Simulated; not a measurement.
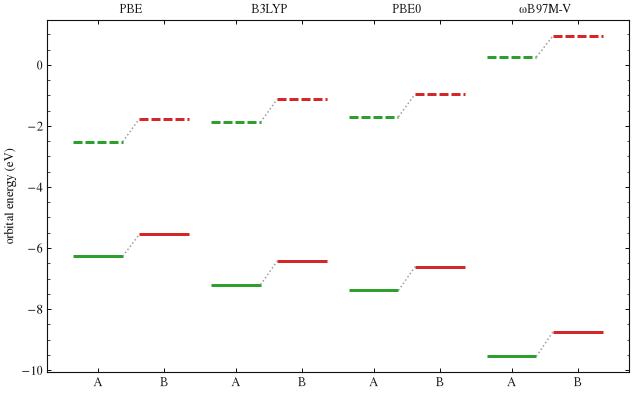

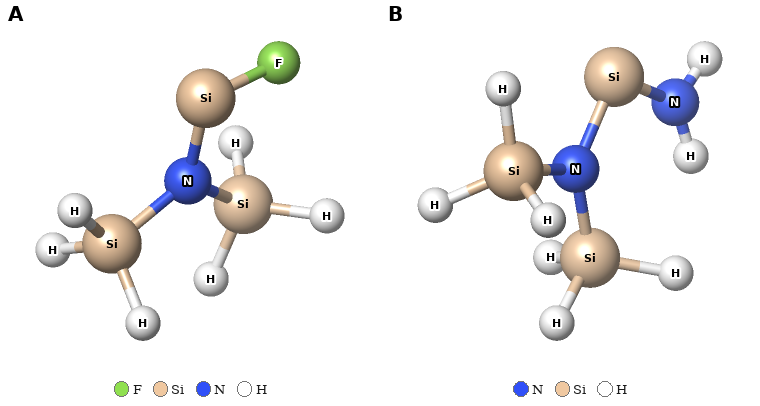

One change: A, Si₃NH₆F (SMILES F[Si]N([SiH3])[SiH3]), becomes B, Si₃N₂H₈ (SMILES N[Si]N([SiH3])[SiH3]). F on Si is replaced by NH₂. HOMO (solid) and LUMO (dashed) computed in def2-TZVPP at PBE0-D4/def2-TZVP geometries, both minima by their frequencies, gas phase. Empty levels above zero depend strongly on the basis.

Question: What does the change do to HOMO and LUMO?

Answer: PBE: the HOMO rises by 0.71 eV, the LUMO rises by 0.75 eV, and the separation goes from 3.75 to 3.79 eV. B3LYP: the HOMO rises by 0.77 eV, the LUMO rises by 0.75 eV, and the separation goes from 5.32 to 5.30 eV. PBE0: the HOMO rises by 0.78 eV, the LUMO rises by 0.74 eV, and the separation goes from 5.69 to 5.65 eV. ωB97M-V: the HOMO rises by 0.80 eV, the LUMO rises by 0.69 eV, and the separation goes from 9.81 to 9.69 eV.

Question: Do the functionals agree on the effect?

Answer: They agree on the direction for both levels; the HOMO shift lies between 0.71 and 0.80 eV and the LUMO shift between 0.69 and 0.75 eV, while the separations themselves differ by up to 6.1 eV between functionals.

Known limits of this run: one conformer of each flexible molecule.
